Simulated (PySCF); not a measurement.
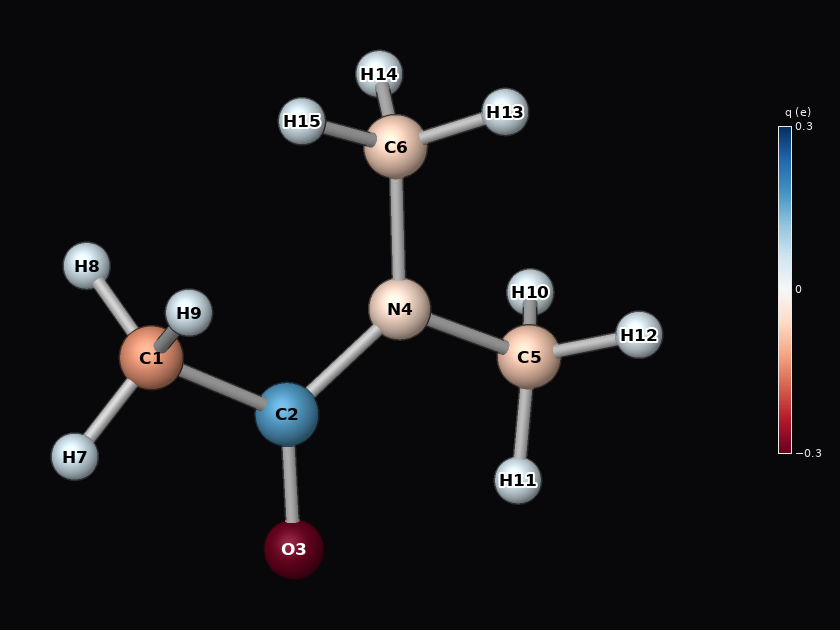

Atoms are coloured by their Hirshfeld charges. The geometry was computed by an optimisation with PBE0-D3(BJ)/def2-TZVP. No frequency run is at hand to confirm it as a minimum. Level of theory: PBE0/pcSseg-2, gas phase (PySCF 2.14.0).

> Which atom carries the highest charge (most positive or least negative)?

C2 (0.17 e).

> And the lowest?

O3 (−0.29 e).

List the Hirshfeld charges.

```json
{"atom": "C1", "value (e)": "−0.13"}
{"atom": "C2", "value (e)": "0.17"}
{"atom": "O3", "value (e)": "−0.29"}
{"atom": "N4", "value (e)": "−0.05"}
{"atom": "C5", "value (e)": "−0.08"}
{"atom": "C6", "value (e)": "−0.07"}
{"atom": "H7", "value (e)": "0.06"}
{"atom": "H8", "value (e)": "0.05"}
{"atom": "H9", "value (e)": "0.05"}
{"atom": "H10", "value (e)": "0.05"}
{"atom": "H11", "value (e)": "0.05"}
{"atom": "H12", "value (e)": "0.05"}
{"atom": "H13", "value (e)": "0.05"}
{"atom": "H14", "value (e)": "0.05"}
{"atom": "H15", "value (e)": "0.05"}
```

The PBE0/pcSseg-2 NMR shielding run behind this (15 atoms in its input) needed 30 s of wall time on one thread of AMD EPYC 9R45, with a peak memory of 1.4 GiB. The host was shared, so the time is rough.
